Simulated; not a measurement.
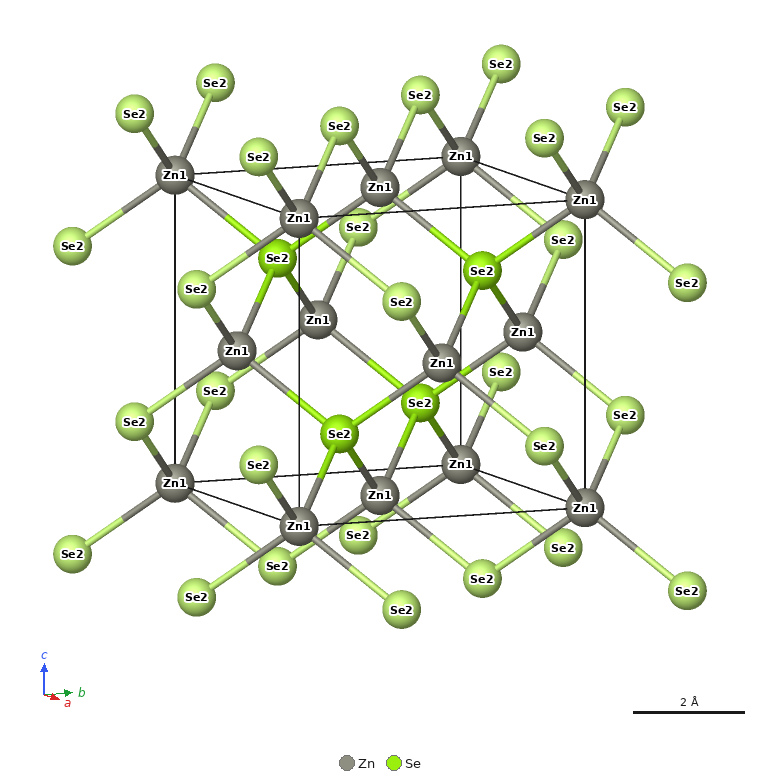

**Figure 1.** The input geometry (ball-and-stick view of the cell 4 times as large as that of the calculation, set on its symmetry axes, seen at an oblique angle; neighbours outside the cell are drawn fainter; atoms are numbered from 1 in the order of the input). An atom can appear more than once, as a periodic image. Near neighbours in the periodic cell (some may lie outside the picture): Zn has 4 Se at 2.45 Å; Se has 4 Zn at 2.45 Å.

## Wannier-function calculation of ZnSe

- system: ZnSe (2 atoms in the cell)
- method: maximally localised Wannier functions of PBE bands, plane waves, PAW, no spin polarisation

The structure was built on a prototype by a generator. The geometry comes from this level: r2SCAN. It belongs to a series of runs on one base structure; here: anion s p. Figures and captions count atoms from 1; the log counts them from 0 in places.

**The input**
```yaml
crystal:
  lattice:
    - [0.0, 2.8324206839, 2.8324206839]
    - [2.8324206839, 0.0, 2.8324206839]
    - [2.8324206839, 2.8324206839, 0.0]
  atoms:
    - { symbol: Zn, position: [0.0, 0.0, 0.0] }
    - { symbol: Se, position: [0.25, 0.25, 0.25] }
kpoints:
  mp_grid: { grid: [6, 6, 6] }
  band_path:
    path:
      - [[0.0, 0.0, 0.0], [-0.5, -0.5, -1.138395554352e-33], [-0.375, -0.375, 0.25]]
      - [[-0.375, 7.529697059433e-17, 0.375], [0.0, 0.0, 0.0], [-1.360406834017e-17, -1.360406834017e-17, 0.5], [-0.5, -0.25, 0.25], [-0.5, -0.5, -1.138395554352e-33]]
    npoints: 10
hamiltonian:
  xc: pbe
scf:
  occupations: { method: fixed }
  n_extra_bands: 6
output:
  forces: false
  stress: false
  eigenvalues: true
  wannier:
    kmesh: [6, 6, 6]
    projections: [{ species: Se, l: s, shell: 4 }, { species: Se, l: p, shell: 4 }]
    minimise: true
    write_hr: true
    conv_tol: 1.0e-08
    max_iter: 3000
  write_density: true
  write_potential: true
  elf: true
  volumetric_format: npy
```

**File wannier.win**
```
! dft wannier90 interface
! projections by site (counted from 0) and shell: 1 4S, 1 4P
! states of the run's bands (counted from 1): 6-6, 12-14
! their least projectability: 0.7523
num_bands = 4
num_wann  = 4
num_iter  = 2000
conv_tol = 1e-8
conv_window = 5
guiding_centres = true
write_hr = true

begin unit_cell_cart
Ang
                      0.0             2.8324206839             2.8324206839
             2.8324206839                      0.0             2.8324206839
             2.8324206839             2.8324206839                      0.0
end unit_cell_cart

begin atoms_frac
Zn                       0.0                      0.0                      0.0
Se                      0.25                     0.25                     0.25
end atoms_frac

mp_grid = 6 6 6
```

Machine: 4 threads of Arm Neoverse V2, 24 GiB of memory available, shared host.

Launch command:
```bash
dft run input.yaml --threads 4 --pin off --max-ram 3686MiB --backend cpu --events-out ev --progress --plain --runs-dir out
```

**Log**
```
scf.n_extra_bands = 6 over 14 filled bands (N_el = 28.0): the run solves 20 bands
Engine: dft, aarch64-unknown-linux-gnu
Pseudopotentials: kind: paw
Pseudopotential: Zn, paw, valence charge 12, recommended cutoff 420 eV (normal), Zn.paw
Pseudopotential: Se, paw, valence charge 16, recommended cutoff 420 eV (normal), Se.paw
Functional definition: PBE
  parameter kappa = 0.804
  parameter beta = 0.06672455060314922
  exchange = pbe_x(kappa = kappa, mu = beta*pi^2/3)
  correlation = pbe_c(beta = beta)
Crystal: 2 atoms, lattice volume = 45.447 Å³
Basis set: ecut = 420 eV, 893 PW (Γ)
Bands: 20, of which v1, the nominal top of the filled ones, is band 14 counted from 1 (13 counted from 0)
Symmetry: 24 space group operations
Space group: F-43m (ITA 216), of the structure as read, at distance tolerance 3.6e-5 Å
k-points: 16 of 216 (time reversal used)
Non-local potential: Zn, projectors of the file, l = 0: 2, l = 1: 2, l = 2: 3, l = 3: 1
Non-local potential: Se, projectors of the file, l = 0: 2, l = 1: 2, l = 2: 3, l = 3: 1
PAW form: soft (Blöchl's): semilocal exchange-correlation on the pseudo side does not see the compensation charge
PAW one-centre angular grid: Zn, 590 points (default); XC on 64 Gauss nodes
PAW one-centre angular grid: Se, 590 points (default); XC on 64 Gauss nodes
Initial density: superposition of atomic densities (neutral atoms: chi_scale 0, normalization atom), corrected by the library's trained network
Initial wavefunctions: pseudopotential atomic-orbital guess
Functional: x = pbe(κ = 0.804, μ = 0.2195149727645171), c = pbe(β = 0.06672455060314922)
SCF iter   1: F=—  HF=-8789.520271 eV  |F-HF|=—  |Δ(HF+E_count)|=         —  Δρ=6.51e-4  dr2=2.65e-4  ethr=1.77e-3  ⟨swp⟩=5.0  Hψ=1414  notcnv=0  defer=60
preconditioner: auto → none  [insulator: Δε(μ)=1.287 eV  Ē_g=13.647 eV  n_scr=14 (ndim 8)  ℏωp=23.4 eV  f_vac=0.121  ε∞_Penn≈3.9]
SCF iter   2: F=—  HF=-8789.520177 eV  |F-HF|=—  |Δ(HF+E_count)|=   9.32e-5  Δρ=3.24e-4  dr2=2.54e-5  ethr=9.45e-7  ⟨swp⟩=2.0  Hψ=708  notcnv=0  defer=60
SCF iter   3: F=—  HF=-8789.520195 eV  |F-HF|=—  |Δ(HF+E_count)|=   1.79e-5  Δρ=1.44e-4  dr2=4.43e-6  ethr=9.06e-8  ⟨swp⟩=2.9  Hψ=517  notcnv=0  defer=50
SCF iter   4: F=—  HF=-8789.520198 eV  |F-HF|=—  |Δ(HF+E_count)|=   2.38e-6  Δρ=6.64e-5  dr2=7.00e-7  ethr=1.58e-8  ⟨swp⟩=2.0  Hψ=424  notcnv=0  defer=58
SCF iter   5: F=—  HF=-8789.520201 eV  |F-HF|=—  |Δ(HF+E_count)|=   2.82e-6  Δρ=1.94e-5  dr2=1.86e-7  ethr=2.50e-9  ⟨swp⟩=2.0  Hψ=520  notcnv=0  defer=59
SCF iter   6: F=-8789.520201 eV  HF=-8789.520201 eV  |F-HF|=7.97e-9  |Δ(HF+E_count)|=   1.67e-7  Δρ=3.77e-6  dr2=4.79e-9  ethr=3.57e-10  ⟨swp⟩=7.3  Hψ=1292  notcnv=0
SCF 1 converged in 6 iterations: F = -8789.520201 eV  dr2 = 4.79e-9
  greatest PAW one-centre occupation: 1.000 electrons in one spin orbital (limit 2), on the Se atom at site 1 (counted from 0), in its partial waves of l = 2
NSCF: frozen V_eff on 62 k-points
NSCF: frozen V_eff on 19 k-points
the Wannier pass solved 19 of the 216 points of its mesh, and has the states at the others by symmetry: states obtained by the crystal's operations at points that were solved too leave a residual of 2.72e-13 eV (read by the count's bands and the next), within 6.67e-6 eV
SCF converged after 6 iterations
Free energy (F): -8789.520201 eV
Harris-Foulkes:  -8789.520201 eV  (|F-HF|=7.97e-9)
Internal energy: -8789.520201 eV  (E = F + TS)
E sigma→0 (E₀):  -8789.520201 eV
Fermi energy:    6.801908 eV
--- Per-component energies (eV) ---
  E_band       = -380.890312
  E_kinetic    = 250.210052
  E_local      = -4388.846963  (includes V_loc(G=0)·N_el)
  E_nonlocal   = 18.348956
  E_hartree    = 2033.905918
  E_xc         = -241.540634
  E_vxc        = -150.342547  (∫ρ·V_xc dr)
  E_paw        = -3739.328761  (= ΣΔE_a)
  E_vpaw       = -178.070420  (= ΣTr[D̂ρ^β])
  E_aug_tail   = -0.000894  (compensation charges beyond the density's cutoff)
  E_ewald      = -2722.267875
  E_smearing   = -0.000000  (= −TS)
  E_closure    = 0.000000  (closes the sum)
  Σ components = -8789.520201   (vs F -8789.520201, Δ=0.00e0)
--- Band table (eV; the first three rows and the last of 16) ---
  k-point 0: bands = ["-40.0474", "-40.0474", "-40.0474", "-40.0429", "-40.0429", "-6.4693", "0.2547", "0.2547", "0.2547", "0.6271", "0.6271", "6.8019", "6.8019", "6.8019", "8.0944", "12.6097", "12.6097", "12.6097", "16.7330", "18.2918"]
  k-point 1: bands = ["-40.0474", "-40.0473", "-40.0473", "-40.0429", "-40.0429", "-6.2944", "0.2710", "0.2814", "0.2814", "0.6253", "0.6253", "4.8955", "6.5487", "6.5487", "9.3561", "12.6779", "13.0126", "13.0126", "17.2770", "17.2770"]
  k-point 2: bands = ["-40.0473", "-40.0473", "-40.0473", "-40.0429", "-40.0429", "-5.9017", "0.3264", "0.3264", "0.4251", "0.6335", "0.6335", "2.7406", "6.1200", "6.1200", "9.4851", "13.2847", "13.2847", "14.3747", "17.2234", "17.8672"]
  k-point 15: bands = ["-40.0474", "-40.0472", "-40.0470", "-40.0430", "-40.0428", "-5.4047", "0.3525", "0.4725", "0.5455", "0.6413", "0.8985", "2.0911", "4.1722", "4.2429", "11.2705", "11.6133", "15.0744", "15.4111", "18.4603", "20.6177"]
Wannier search: line search 1 of at most 3000: gauge-dependent spread (as the search counts it) 2.2347804 Å², largest recent change 1.8e-1 Å² and fall left 4.4e-4 Å² against conv_tol 1.0e-8 Å², 0 stops escaped
```

**File rho_z.tsv**
```
# z_ang	rho[e/angstrom^3]
# format = dft-planar-average/11
# lattice	0.000000000	2.832420684	2.832420684
# lattice	2.832420684	0.000000000	2.832420684
# lattice	2.832420684	2.832420684	0.000000000
# sites	2
# site	30	0.000000000	0.000000000	0.000000000
# site	34	1.416210342	1.416210342	1.416210342
0.000000	1.296459e0
0.148357	1.209203e0
0.296715	9.889727e-1
0.445072	8.630960e-1
0.593429	9.459180e-1
0.741787	1.194419e0
0.890144	1.437836e0
1.038501	1.474737e0
1.186859	1.247611e0
1.335216	8.904811e-1
1.483573	5.741962e-1
1.631931	3.674405e-1
1.780288	2.511150e-1
1.928645	1.874171e-1
2.077003	1.490495e-1
2.225360	1.219308e-1
2.373717	1.022314e-1
2.522075	8.999196e-2
2.670432	8.515195e-2
2.818789	8.831362e-2
2.967146	1.023791e-1
3.115504	1.313761e-1
3.263861	1.838978e-1
3.412218	2.835470e-1
3.560576	4.728711e-1
3.708933	7.779041e-1
3.857290	1.117291e0
```

**File v_z.tsv**
```
# z_ang	v_es[eV]	v_tot[eV]
# format = dft-planar-average/11
# xc	pbe
# density_cutoff_ev	1680
# datasets	Zn=:simpson_from_first_knot:soft	Se=:simpson_from_first_knot:soft
# lattice	0.000000000	2.832420684	2.832420684
# lattice	2.832420684	0.000000000	2.832420684
# lattice	2.832420684	2.832420684	0.000000000
# sites	2
# site	30	0.000000000	0.000000000	0.000000000
# site	34	1.416210342	1.416210342	1.416210342
0.000000	4.816030e-1	-1.107713e1
0.148357	-3.302675e-1	-1.221997e1
0.296715	-5.663477e-1	-1.261565e1
0.445072	-2.308198e-1	-1.229468e1
0.593429	5.015041e-1	-1.144778e1
0.741787	1.462874e0	-1.026637e1
0.890144	2.534084e0	-8.920689e0
1.038501	3.556421e0	-7.586307e0
1.186859	4.341587e0	-6.394695e0
1.335216	4.876469e0	-5.344579e0
1.483573	5.375914e0	-4.268271e0
1.631931	5.979455e0	-3.066229e0
1.780288	6.775097e0	-1.689664e0
1.928645	7.807437e0	-1.015525e-1
2.077003	8.903572e0	1.517128e0
2.225360	9.736176e0	2.799775e0
2.373717	1.014948e1	3.572863e0
2.522075	1.024364e1	3.878467e0
2.670432	1.012017e1	3.788176e0
2.818789	9.742964e0	3.349581e0
2.967146	8.961007e0	2.371339e0
3.115504	7.827500e0	7.600819e-1
3.263861	6.541886e0	-1.265056e0
3.412218	5.243714e0	-3.437285e0
3.560576	3.986106e0	-5.582672e0
3.708933	2.796282e0	-7.573068e0
3.857290	1.617306e0	-9.424959e0
```

**File wannier.spreads.toml**
```
omega_i_ang2 = 8.517892329765516
omega_d_ang2 = 0.0047807740419132
omega_od_ang2 = 0.4009700561223106
omega_total_ang2 = 8.923643159929739
least_projectability = 0.7522764408320387
b_vectors_match_mmn = true
n_iter = 22
converged = true
rejected_fitted_steps = 1

[[wannier]]
r = [1.8273699574176352, 1.0050507263834803, 1.8273699578630118]
spread = 2.230910789813879

[[wannier]]
r = [1.0050507261317767, 1.8273699577521665, 1.8273699572598407]
spread = 2.2309107898656038

[[wannier]]
r = [1.8273699577374338, 1.827369957385834, 1.0050507263287671]
spread = 2.2309107900318166

[[wannier]]
r = [1.005050726482811, 1.0050507262062807, 1.0050507262676829]
spread = 2.2309107902185223

[[curvature_check]]
after_line_search = 9
omega_tilde_before_ang2 = 2.2339349619366544
krylov_steps = 27
lowest_ritz_value_ang2 = -2.1124906590660006
residual_ang2 = 2.035398076050468e-8
settled = true
first_negative_step = 2
curvature_along_ang2 = -0.8960974403432365
angle_rad = 1.5707963267948966
omega_tilde_after_ang2 = 1.2260831949444557
outcome = "escaped"

[[curvature_check]]
after_line_search = 22
omega_tilde_before_ang2 = 0.4057508301642238
krylov_steps = 16
lowest_ritz_value_ang2 = 1.9285707158756882
residual_ang2 = 6.3366218961701705e-9
settled = true
outcome = "no-negative-curvature"
```

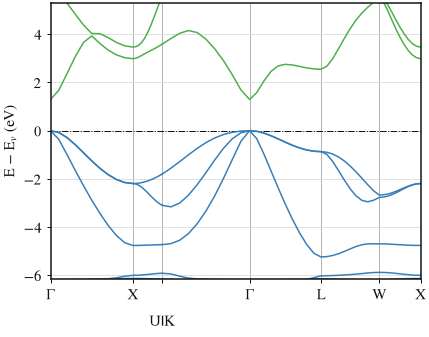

**Figure 2.** Band structure along Γ–X–U|K–Γ–L–W–X, with energies from the valence-band top. There is a gap of 1.29 eV on this path, direct, at Γ.

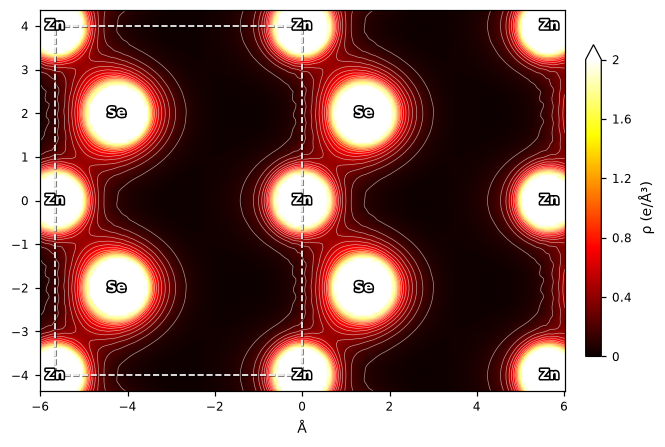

**Figure 3.** Valence pseudo-density on the (110) plane of the conventional cell. Atoms in the plane: Zn and Se. Zn–Se (2.45 Å): the density is about 0.46 e/Å³ at the midpoint. Away from the nuclei the density in this plane falls to 0.01 e/Å³ at its lowest. The fields are those of the smooth PAW valence density.

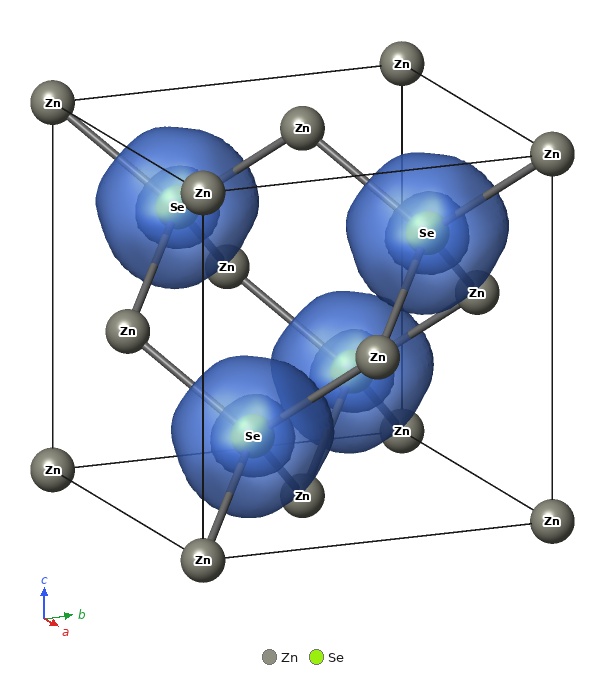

**Figure 4.** Isosurface of the electron localisation function at 0.7 (blue), seen slightly off an axis. Only the valence region is drawn (cores and ρ < 0.01 e/Å³ removed). Sticks mark near contacts. The outline is the cell set on symmetry axes. Along the contacts the grid gives the following. Zn–Se (2.45 Å): the ELF is about 0.60 at the midpoint.

**Key numbers**

```csv
quantity,value
outcome,converged
space group (tolerance 0.01 Å),F-43m (216)
electrons treated,28
free energy,−8789.5202 eV
total spread of the Wannier functions,8.924 Å²
Fermi energy,6.802 eV
gap on the k-point mesh,1.29 eV
wall time,1.5 s (CPU time 5.1 s)
peak memory,0.28 GiB
```
